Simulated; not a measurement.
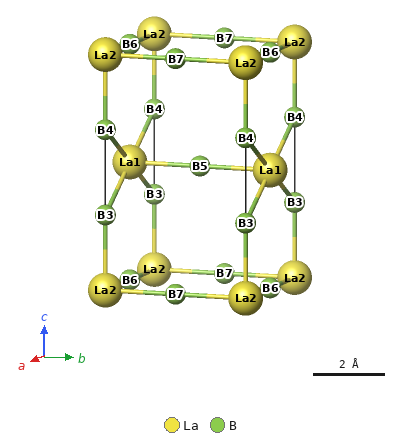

Fig. 1: The structure as given in the input (ball-and-stick view of the cell of the calculation, seen slightly off an axis; atoms are numbered from 1 in the order of the input). An atom can appear more than once, as a periodic image.

**Geometry relaxation of La₂B₅ (part 1 of 2)**

System: La₂B₅ (7 atoms in the cell).
Method: DFT PBE, scalar-relativistic, plane waves, PAW, no spin polarisation.

The structure was made by a generator, so it may or may not be a known phase. Figures and captions count atoms from 1; the log counts them from 0 in places.

The input:
```yaml
crystal:
  lattice:
    - [3.98773033, 0.0, 0.0]
    - [0.0, 4.22632179, 0.0]
    - [0.0, 0.0, 6.74237672]
  atoms:
    - { symbol: La, position: [0.5, 0.0, 0.5] }
    - { symbol: La, position: [0.0, 0.0, 0.0] }
    - { symbol: B, position: [0.0, 0.0, 0.31900001] }
    - { symbol: B, position: [0.0, 0.0, 0.68099999] }
    - { symbol: B, position: [0.5, 0.5, 0.5] }
    - { symbol: B, position: [0.5, 0.0, 0.0] }
    - { symbol: B, position: [0.0, 0.5, 0.0] }
basis:
  ecutwfc: 420
kpoints:
  mp_grid: { grid: [4, 4, 4] }
hamiltonian:
  xc: pbe
scf:
  occupations: { method: gaussian, width: 0.1 }
  lower_state_search: "off"
output:
  forces: true
  stress: true
  eigenvalues: true
relax:
  adjacent_minimum: "off"
  f_tol: 0.04
  max_steps: 70
  cell: { stress_tol: 0.4 }
```

Hardware: 1 thread of Intel Xeon @ 2.50GHz (Skylake/Cascade Lake), 189 GiB of memory available, shared host.

Launch command:
```bash
dft run input.yaml --threads 1 --pin off --max-ram 2560MiB --backend cpu --events-out ev --progress --plain --runs-dir out
```

Output:
```
Engine: dft, x86_64-unknown-linux-gnu
Pseudopotentials: kind: paw
Pseudopotential: La, paw, valence charge 11, recommended cutoff 420 eV (normal), La.paw
Pseudopotential: B, paw, valence charge 3, recommended cutoff 420 eV (normal), B.paw
Functional definition: PBE
  parameter kappa = 0.804
  parameter beta = 0.06672455060314922
  exchange = pbe_x(kappa = kappa, mu = beta*pi^2/3)
  correlation = pbe_c(beta = beta)
Crystal: 7 atoms, lattice volume = 113.632 Å³
Basis set: ecut = 420 eV, 2217 PW (Γ), exchange–correlation on 54×60×96 points (8 copies of the dense FFT grid, shifted against one another)
Bands: 26, of which v1, the nominal top of the filled ones, is band 19 counted from 1 (18 counted from 0)
Symmetry: 8 space group operations
Space group: Pmmm (ITA 47), of the structure as read, at distance tolerance 4.8e-5 Å
k-points: 27 of 64
Non-local potential: La, projectors of the file, l = 0: 3, l = 1: 2, l = 2: 2, l = 3: 3
Non-local potential: B, projectors of the file, l = 0: 2, l = 1: 2, l = 2: 1
PAW form: soft (Blöchl's): semilocal exchange-correlation on the pseudo side does not see the compensation charge
PAW one-centre angular grid: La, 590 points (default); XC on 64 Gauss nodes
PAW one-centre angular grid: B, 110 points (default); XC on 64 Gauss nodes
Initial density: superposition of atomic densities (neutral atoms: chi_scale 0, normalization atom), corrected by the library's trained network
Initial wavefunctions: pseudopotential atomic-orbital guess
Functional: x = pbe(κ = 0.804, μ = 0.2195149727645171), c = pbe(β = 0.06672455060314922)
SCF iter   1: F=—  HF=-13256.421108 eV  |F-HF|=—  |Δ(HF+E_count)|=         —  Δρ=1.59e-2  dr2=4.29e-1  ethr=1.77e-3  ⟨swp⟩=5.3  Hψ=3486  notcnv=0
preconditioner: auto → Kerker (q_TF=auto, 2.263 Å⁻¹)  [metal: Δε(μ)=0.009 eV  Ē_g=9.050 eV  σ=0.100 eV  W_gap=0.05  n_scr=20 (ndim 8)  ℏωp=20.0 eV  f_vac=0.000  D(μ)=4.64/eV (n_scr^D=36)]
SCF iter   2: F=—  HF=-13256.360805 eV  |F-HF|=—  |Δ(HF+E_count)|=   6.03e-2  Δρ=7.98e-3  dr2=8.43e-2  ethr=1.16e-3  ⟨swp⟩=3.5  Hψ=1401  notcnv=0  defer=39
SCF iter   3: F=—  HF=-13256.356730 eV  |F-HF|=—  |Δ(HF+E_count)|=   4.07e-3  Δρ=1.96e-3  dr2=5.09e-3  ethr=2.28e-4  ⟨swp⟩=2.9  Hψ=1288  notcnv=0  defer=40
SCF iter   4: F=—  HF=-13256.358167 eV  |F-HF|=—  |Δ(HF+E_count)|=   1.44e-3  Δρ=6.16e-4  dr2=6.91e-4  ethr=1.38e-5  ⟨swp⟩=2.3  Hψ=1022  notcnv=0  defer=40
SCF iter   5: F=—  HF=-13256.358382 eV  |F-HF|=—  |Δ(HF+E_count)|=   2.15e-4  Δρ=2.51e-4  dr2=1.43e-4  ethr=1.87e-6  ⟨swp⟩=2.2  Hψ=933  notcnv=0  defer=40
SCF iter   6: F=—  HF=-13256.358439 eV  |F-HF|=—  |Δ(HF+E_count)|=   5.73e-5  Δρ=1.14e-4  dr2=3.87e-5  ethr=3.86e-7  ⟨swp⟩=2.0  Hψ=920  notcnv=0  defer=40
SCF iter   7: F=—  HF=-13256.358450 eV  |F-HF|=—  |Δ(HF+E_count)|=   1.11e-5  Δρ=4.12e-5  dr2=5.04e-6  ethr=1.05e-7  ⟨swp⟩=2.2  Hψ=923  notcnv=0  defer=40
SCF iter   8: F=—  HF=-13256.358451 eV  |F-HF|=—  |Δ(HF+E_count)|=   5.65e-7  Δρ=1.45e-5  dr2=6.02e-7  ethr=1.36e-8  ⟨swp⟩=2.1  Hψ=832  notcnv=0  defer=40
SCF iter   9: F=-13256.358451 eV  HF=-13256.358451 eV  |F-HF|=6.98e-9  |Δ(HF+E_count)|=   4.21e-8  Δρ=4.77e-6  dr2=4.01e-8  ethr=2.70e-10  ⟨swp⟩=11.9  Hψ=3484  notcnv=0
SCF 1 converged in 9 iterations: F = -13256.358451 eV  dr2 = 4.01e-8
  greatest PAW one-centre occupation: 0.970 electrons in one spin orbital (limit 2), on the La atom at site 0 (counted from 0), in its partial waves of l = 0
relax step   1: F+E_penalty+E_count = -13256.35845090 eV  Δ(F+E_penalty+E_count) = +0.000e0 eV  max|allowed force component| = 1.607e0 eV/Å  Δτ_max = 0.0000 Å  P = +35.899 GPa  Ω = 113.632 Å³  (9 SCF iters, dr2 threshold 1.00e-7 eV, accepted)
Crystal: 7 atoms, lattice volume = 127.044 Å³
Basis set: ecut = 420 eV, 2477 PW (Γ), exchange–correlation on 54×60×96 points (8 copies of the dense FFT grid, shifted against one another)
Initial density: handed on by an earlier stage of this run
Initial wavefunctions: those handed on with the density
iter 1 solved again at ethr=9.42e-4 eV; its pass at ethr=3.10e-3 eV (dr2=3.48e-1 eV) is discarded
SCF iter   1: F=—  HF=-13259.388127 eV  |F-HF|=—  |Δ(HF+E_count)|=         —  Δρ=1.45e-2  dr2=3.54e-1  ethr=9.42e-4  ⟨swp⟩=1.0  Hψ=5260  notcnv=0
preconditioner: auto → Kerker (q_TF=auto, 2.221 Å⁻¹)  [metal: Δε(μ)=0.025 eV  Ē_g=8.848 eV  σ=0.100 eV  W_gap=0.14  n_scr=20 (ndim 8)  ℏωp=18.9 eV  f_vac=0.001  D(μ)=5.07/eV (n_scr^D=36)]
SCF iter   2: F=—  HF=-13259.314267 eV  |F-HF|=—  |Δ(HF+E_count)|=   7.39e-2  Δρ=8.17e-3  dr2=1.13e-1  ethr=9.42e-4  ⟨swp⟩=2.8  Hψ=932  notcnv=0
SCF iter   3: F=—  HF=-13259.279624 eV  |F-HF|=—  |Δ(HF+E_count)|=   3.46e-2  Δρ=1.37e-3  dr2=5.92e-3  ethr=3.06e-4  ⟨swp⟩=2.7  Hψ=1201  notcnv=0  defer=1
SCF iter   4: F=—  HF=-13259.280140 eV  |F-HF|=—  |Δ(HF+E_count)|=   5.16e-4  Δρ=5.65e-4  dr2=9.86e-4  ethr=1.60e-5  ⟨swp⟩=2.8  Hψ=1327  notcnv=0  defer=2
SCF iter   5: F=—  HF=-13259.280436 eV  |F-HF|=—  |Δ(HF+E_count)|=   2.96e-4  Δρ=1.71e-4  dr2=4.60e-5  ethr=2.66e-6  ⟨swp⟩=2.0  Hψ=1115  notcnv=0  defer=2
SCF iter   6: F=—  HF=-13259.280520 eV  |F-HF|=—  |Δ(HF+E_count)|=   8.47e-5  Δρ=4.28e-5  dr2=3.39e-6  ethr=1.24e-7  ⟨swp⟩=2.0  Hψ=960  notcnv=0  defer=2
SCF iter   7: F=-13259.280525 eV  HF=-13259.280525 eV  |F-HF|=2.13e-7  |Δ(HF+E_count)|=   4.33e-6  Δρ=1.18e-5  dr2=2.37e-7  ethr=1.89e-9  ⟨swp⟩=9.0  Hψ=3910  notcnv=0
SCF 2 converged in 7 iterations: F = -13259.280525 eV  dr2 = 2.37e-7
[... from here on the iterations of each SCF are left out, up to the last one ...]
relax step   2: F+E_penalty+E_count = -13259.28052497 eV  Δ(F+E_penalty+E_count) = -2.922e0 eV  max|allowed force component| = 1.979e0 eV/Å  Δτ_max = 0.0478 Å  P = +22.099 GPa  Ω = 127.044 Å³  energy of the carried Pulay correction = -7.040e-3 eV  (7 SCF iters, dr2 threshold 7.00e-7 eV, accepted)
Crystal: 7 atoms, lattice volume = 138.523 Å³
Basis set: ecut = 420 eV, 2727 PW (Γ), exchange–correlation on 54×60×96 points (8 copies of the dense FFT grid, shifted against one another)
preconditioner: auto → Kerker (q_TF=auto, 2.189 Å⁻¹)  [metal: Δε(μ)=0.022 eV  Ē_g=8.747 eV  σ=0.100 eV  W_gap=0.12  n_scr=28 (ndim 8)  ℏωp=18.1 eV  f_vac=0.002  D(μ)=5.68/eV (n_scr^D=44)]
SCF 3 converged in 7 iterations: F = -13261.393039 eV  dr2 = 2.01e-7
relax step   3: F+E_penalty+E_count = -13261.39303936 eV  Δ(F+E_penalty+E_count) = -2.113e0 eV  max|allowed force component| = 2.651e0 eV/Å  Δτ_max = 0.1074 Å  P = +13.135 GPa  Ω = 138.523 Å³  energy of the carried Pulay correction = -1.247e-2 eV  (7 SCF iters, dr2 threshold 7.00e-7 eV, accepted)
Crystal: 7 atoms, lattice volume = 152.765 Å³
Basis set: ecut = 420 eV, 2951 PW (Γ), exchange–correlation on 54×60×96 points (8 copies of the dense FFT grid, shifted against one another)
preconditioner: auto → Kerker (q_TF=auto, 2.154 Å⁻¹)  [metal: Δε(μ)=0.030 eV  Ē_g=8.580 eV  σ=0.100 eV  W_gap=0.17  n_scr=28 (ndim 8)  ℏωp=17.3 eV  f_vac=0.005  D(μ)=5.67/eV (n_scr^D=36)]
SCF 4 converged in 8 iterations: F = -13263.166987 eV  dr2 = 7.63e-8
relax step   4: F+E_penalty+E_count = -13263.16698686 eV  Δ(F+E_penalty+E_count) = -1.774e0 eV  max|allowed force component| = 2.549e0 eV/Å  Δτ_max = 0.1286 Å  P = +5.544 GPa  Ω = 152.765 Å³  energy of the carried Pulay correction = -1.858e-2 eV  (8 SCF iters, dr2 threshold 7.00e-7 eV, accepted)
Crystal: 7 atoms, lattice volume = 161.635 Å³
Basis set: ecut = 420 eV, 3169 PW (Γ), exchange–correlation on 54×60×96 points (8 copies of the dense FFT grid, shifted against one another)
preconditioner: auto → Kerker (q_TF=auto, 2.134 Å⁻¹)  [metal: Δε(μ)=0.008 eV  Ē_g=8.548 eV  σ=0.100 eV  W_gap=0.04  n_scr=28 (ndim 8)  ℏωp=16.8 eV  f_vac=0.006  D(μ)=3.99/eV (n_scr^D=28)]
SCF 5 converged in 8 iterations: F = -13264.076953 eV  dr2 = 1.22e-7
relax step   5: F+E_penalty+E_count = -13264.07695329 eV  Δ(F+E_penalty+E_count) = -9.100e-1 eV  max|allowed force component| = 1.915e0 eV/Å  Δτ_max = 0.0665 Å  P = +2.578 GPa  Ω = 161.635 Å³  energy of the carried Pulay correction = -2.206e-2 eV  (8 SCF iters, dr2 threshold 7.00e-7 eV, accepted)
Crystal: 7 atoms, lattice volume = 171.554 Å³
Basis set: ecut = 420 eV, 3347 PW (Γ), exchange–correlation on 54×60×96 points (8 copies of the dense FFT grid, shifted against one another)
preconditioner: auto → Kerker (q_TF=auto, 2.113 Å⁻¹)  [metal: Δε(μ)=0.017 eV  Ē_g=8.408 eV  σ=0.100 eV  W_gap=0.09  n_scr=28 (ndim 8)  ℏωp=16.3 eV  f_vac=0.010  D(μ)=6.74/eV (n_scr^D=52)]
SCF 6 converged in 8 iterations: F = -13264.516327 eV  dr2 = 2.74e-7
relax step   6: F+E_penalty+E_count = -13264.51632677 eV  Δ(F+E_penalty+E_count) = -4.394e-1 eV  max|allowed force component| = 2.659e-1 eV/Å  Δτ_max = 0.0745 Å  P = +1.173 GPa  Ω = 171.554 Å³  energy of the carried Pulay correction = -2.571e-2 eV  (8 SCF iters, dr2 threshold 7.00e-7 eV, accepted)
Crystal: 7 atoms, lattice volume = 179.792 Å³
Basis set: ecut = 420 eV, 3547 PW (Γ), exchange–correlation on 54×60×96 points (8 copies of the dense FFT grid, shifted against one another)
preconditioner: auto → LDOS  [metal: Δε(μ)=0.006 eV  Ē_g=8.371 eV  σ=0.100 eV  W_gap=0.03  n_scr=28 (ndim 8)  ℏωp=15.9 eV  f_vac=0.012  D(μ)=13.93/eV (n_scr^D=150)  β→1.0]
preconditioner: auto → Kerker (q_TF=auto, 2.096 Å⁻¹)  [metal: Δε(μ)=0.009 eV  Ē_g=8.404 eV  σ=0.100 eV  W_gap=0.05  n_scr=28 (ndim 8)  ℏωp=15.9 eV  f_vac=0.006  D(μ)=12.81/eV (n_scr^D=134)  β→0.5]
SCF 7 converged in 8 iterations: F = -13264.528552 eV  dr2 = 1.18e-7
relax step   7: F+E_penalty+E_count = -13264.52855171 eV  Δ(F+E_penalty+E_count) = -1.222e-2 eV  max|allowed force component| = 3.443e-1 eV/Å  Δτ_max = 0.0021 Å  P = -0.532 GPa  Ω = 179.792 Å³  energy of the carried Pulay correction = -2.856e-2 eV  (8 SCF iters, dr2 threshold 7.00e-7 eV, accepted)
Crystal: 7 atoms, lattice volume = 177.393 Å³
Basis set: ecut = 420 eV, 3495 PW (Γ), exchange–correlation on 54×60×96 points (8 copies of the dense FFT grid, shifted against one another)
preconditioner: auto → Kerker (q_TF=auto, 2.101 Å⁻¹)  [metal: Δε(μ)=0.013 eV  Ē_g=8.415 eV  σ=0.100 eV  W_gap=0.07  n_scr=28 (ndim 8)  ℏωp=16.0 eV  f_vac=0.003  D(μ)=10.72/eV (n_scr^D=114)]
SCF 8 converged in 7 iterations: F = -13264.550994 eV  dr2 = 2.46e-7
relax step   8: F+E_penalty+E_count = -13264.55099392 eV  Δ(F+E_penalty+E_count) = -2.244e-2 eV  max|allowed force component| = 2.385e-1 eV/Å  Δτ_max = 0.0145 Å  P = +0.251 GPa  Ω = 177.393 Å³  energy of the carried Pulay correction = -2.775e-2 eV  (7 SCF iters, dr2 threshold 7.00e-7 eV, accepted)
Crystal: 7 atoms, lattice volume = 178.733 Å³
Basis set: ecut = 420 eV, 3491 PW (Γ), exchange–correlation on 54×60×96 points (8 copies of the dense FFT grid, shifted against one another)
preconditioner: auto → Kerker (q_TF=auto, 2.098 Å⁻¹)  [metal: Δε(μ)=0.022 eV  Ē_g=8.400 eV  σ=0.100 eV  W_gap=0.12  n_scr=28 (ndim 8)  ℏωp=16.0 eV  f_vac=0.005  D(μ)=13.05/eV (n_scr^D=136)]
SCF 9 converged in 6 iterations: F = -13264.554513 eV  dr2 = 2.63e-7
relax step   9: F+E_penalty+E_count = -13264.55451263 eV  Δ(F+E_penalty+E_count) = -3.519e-3 eV  max|allowed force component| = 1.933e-1 eV/Å  Δτ_max = 0.0063 Å  P = -0.040 GPa  Ω = 178.733 Å³  energy of the carried Pulay correction = -2.821e-2 eV  (6 SCF iters, dr2 threshold 7.00e-7 eV, accepted)
Crystal: 7 atoms, lattice volume = 179.255 Å³
preconditioner: auto → Kerker (q_TF=auto, 2.097 Å⁻¹)  [metal: Δε(μ)=0.004 eV  Ē_g=8.411 eV  σ=0.100 eV  W_gap=0.02  n_scr=28 (ndim 8)  ℏωp=15.9 eV  f_vac=0.005  D(μ)=12.76/eV (n_scr^D=136)]
SCF 10 converged in 6 iterations: F = -13264.555635 eV  dr2 = 1.69e-7
relax step  10: F+E_penalty+E_count = -13264.55563524 eV  Δ(F+E_penalty+E_count) = -1.123e-3 eV  max|allowed force component| = 2.180e-5 eV/Å  Δτ_max = 0.0037 Å  P = -0.005 GPa  Ω = 179.255 Å³  energy of the carried Pulay correction = -2.838e-2 eV  (6 SCF iters, dr2 threshold 7.00e-7 eV, accepted)
Basis set: ecut = 420 eV, 3491 PW (Γ), exchange–correlation on 72×72×90 points (8 copies of the dense FFT grid, shifted against one another)
Initial wavefunctions: pseudopotential atomic-orbital guess (no wavefunctions were taken with the density)
preconditioner: auto → Kerker (q_TF=auto, 2.097 Å⁻¹)  [metal: Δε(μ)=0.004 eV  Ē_g=8.395 eV  σ=0.100 eV  W_gap=0.02  n_scr=28 (ndim 8)  ℏωp=15.9 eV  f_vac=0.005  D(μ)=13.32/eV (n_scr^D=136)]
SCF 11 converged in 8 iterations: F = -13264.874120 eV  dr2 = 7.15e-10
relax step  11: F+E_penalty+E_count = -13264.87412019 eV  Δ(F+E_penalty+E_count) = -3.185e-1 eV  max|allowed force component| = 4.989e-2 eV/Å  Δτ_max = 0.0000 Å  P = +1.504 GPa  Ω = 179.255 Å³  stress off target by 2.13e0 GPa  SCF on the basis re-selected at this cell (its energy is not comparable with the rows above)  (8 SCF iters)
basis re-selected at this cell: Δ(F+E_penalty+E_count) = -3.185e-1 eV, ΔP = +1.508 GPa vs the last step (what re-selecting the basis moved, of the pressure what is left beyond the Pulay correction that the steps carried, after the strain that the cell walked since its last selection, with what the two solves' SCF thresholds leave and, on support functions, any second-order correction that the steps lacked; it is no measure of the basis error at this ecutwfc). The dense FFT grid was sized anew with the basis: this SCF ran on 36×36×45 points, the steps before it on 27×30×48, so part of this shift can come from that change (see relax.cell in the input reference). This SCF's stress stands 2.13e0 GPa from its target on what of the cell is left free (relax.cell.stress_tol is 4.00e-1 GPa) and its largest allowed force component is 4.99e-2 eV/Å (relax.f_tol is 4.00e-2 eV/Å): not within both, so this SCF does not close the relaxation
Crystal: 7 atoms, lattice volume = 189.641 Å³
Basis set: ecut = 420 eV, 3745 PW (Γ), exchange–correlation on 72×72×90 points (8 copies of the dense FFT grid, shifted against one another)
preconditioner: auto → LDOS  [metal: Δε(μ)=0.004 eV  Ē_g=3.725 eV  σ=0.100 eV  W_gap=0.02  n_scr=28 (ndim 8)  ℏωp=12.4 eV  f_vac=0.017  D(μ)=14.40/eV (n_scr^D=150)  β→1.0]
SCF 12 converged in 8 iterations: F = -13264.937093 eV  dr2 = 3.39e-7
relax step  12: F+E_penalty+E_count = -13264.93709343 eV  Δ(F+E_penalty+E_count) = -6.297e-2 eV  max|allowed force component| = 3.637e-2 eV/Å  Δτ_max = 0.0047 Å  P = +0.196 GPa  Ω = 189.641 Å³  energy of the carried Pulay correction = -3.434e-3 eV  (8 SCF iters, dr2 threshold 7.00e-7 eV, accepted)
Crystal: 7 atoms, lattice volume = 190.892 Å³
Basis set: ecut = 420 eV, 3765 PW (Γ), exchange–correlation on 72×72×90 points (8 copies of the dense FFT grid, shifted against one another)
preconditioner: auto → LDOS  [metal: Δε(μ)=0.004 eV  Ē_g=3.742 eV  σ=0.100 eV  W_gap=0.02  n_scr=28 (ndim 8)  ℏωp=12.3 eV  f_vac=0.011  D(μ)=14.63/eV (n_scr^D=156)  β→1.0]
SCF 13 converged in 8 iterations: F = -13264.939076 eV  dr2 = 1.93e-7
relax step  13: F+E_penalty+E_count = -13264.93907604 eV  Δ(F+E_penalty+E_count) = -1.983e-3 eV  max|allowed force component| = 3.460e-2 eV/Å  Δτ_max = 0.0049 Å  P = -0.018 GPa  Ω = 190.892 Å³  energy of the carried Pulay correction = -3.967e-3 eV  (8 SCF iters, dr2 threshold 7.00e-7 eV, accepted)
Basis set: ecut = 420 eV, 3765 PW (Γ), exchange–correlation on 72×80×96 points (8 copies of the dense FFT grid, shifted against one another)
iter 1 solved again at ethr=1.79e-7 eV; its pass at ethr=3.10e-3 eV (dr2=6.61e-5 eV) is discarded
SCF iter   1: F=—  HF=-13264.943076 eV  |F-HF|=—  |Δ(HF+E_count)|=         —  Δρ=6.40e-5  dr2=1.49e-6  ethr=1.79e-7  ⟨swp⟩=3.7  Hψ=5405  notcnv=0
preconditioner: auto → LDOS  [metal: Δε(μ)=0.012 eV  Ē_g=3.748 eV  σ=0.100 eV  W_gap=0.07  n_scr=28 (ndim 8)  ℏωp=12.3 eV  f_vac=0.011  D(μ)=14.42/eV (n_scr^D=154)  β→1.0]
SCF iter   2: F=—  HF=-13264.943129 eV  |F-HF|=—  |Δ(HF+E_count)|=   5.22e-5  Δρ=1.06e-5  dr2=4.40e-7  ethr=4.03e-9  ⟨swp⟩=2.2  Hψ=1233  notcnv=0
SCF iter   3: F=—  HF=-13264.943129 eV  |F-HF|=—  |Δ(HF+E_count)|=   1.75e-8  Δρ=4.57e-6  dr2=6.38e-8  ethr=1.19e-9  ⟨swp⟩=1.2  Hψ=707  notcnv=0
SCF iter   4: F=—  HF=-13264.943129 eV  |F-HF|=—  |Δ(HF+E_count)|=   3.14e-9  Δρ=3.56e-6  dr2=4.93e-8  ethr=1.72e-10  ⟨swp⟩=1.6  Hψ=728  notcnv=0
SCF iter   5: F=—  HF=-13264.943129 eV  |F-HF|=—  |Δ(HF+E_count)|=  9.77e-10  Δρ=1.56e-6  dr2=8.17e-9  ethr=1.33e-10  ⟨swp⟩=1.6  Hψ=728  notcnv=0
SCF iter   6: F=-13264.943129 eV  HF=-13264.943129 eV  |F-HF|=4.66e-10  |Δ(HF+E_count)|=  1.06e-10  Δρ=4.99e-7  dr2=7.46e-10  ethr=1.21e-11  ⟨swp⟩=6.1  Hψ=2722  notcnv=0
SCF 14 converged in 6 iterations: F = -13264.943129 eV  dr2 = 7.46e-10
relax step  14: F+E_penalty+E_count = -13264.94312866 eV  Δ(F+E_penalty+E_count) = -4.053e-3 eV  max|allowed force component| = 3.376e-2 eV/Å  Δτ_max = 0.0000 Å  P = -0.020 GPa  Ω = 190.892 Å³  stress off target by 9.57e-2 GPa  SCF on the basis re-selected at this cell (its energy is not comparable with the rows above)  (6 SCF iters)
```

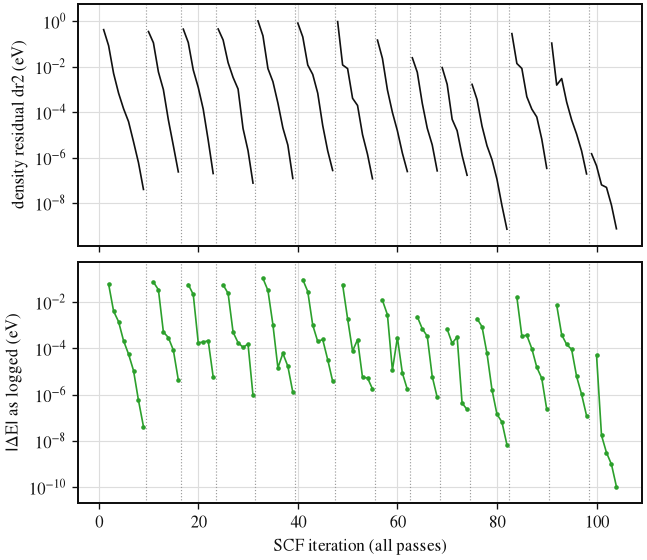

Fig. 2: Convergence of the self-consistent field: density residual dr2 and size of the energy change against the SCF iteration. The dotted lines part the SCF passes of the relaxation: geometry steps, rejected trials and re-solves on a re-selected basis. The 14 passes take 6 to 9 iterations each, 104 in all.

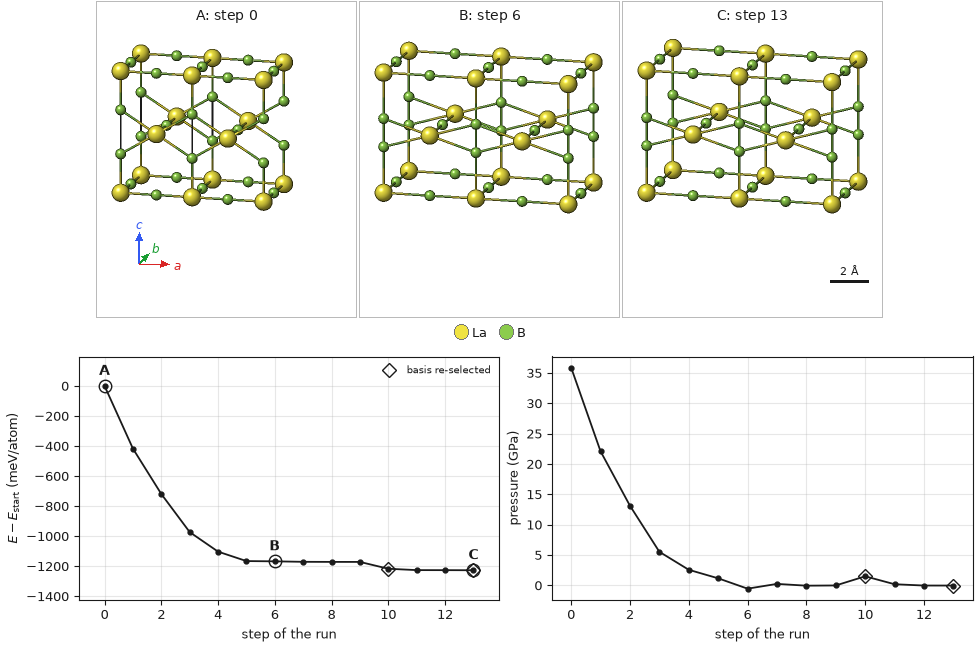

Fig. 3: Frames of the relaxation (ball-and-stick view of the cell of the calculation, repeated 2 × 1 × 1, seen slightly off an axis) above the curves, on which the letters mark them (the first geometry is step 0 here and step 1 in the log).

Cost: the PBE cell relaxation behind this (7 atoms in its input) took 3.9 min of wall time on one thread of Intel Xeon at 2.5 GHz (Skylake/Cascade Lake). The machine was shared, and the program was a development build.
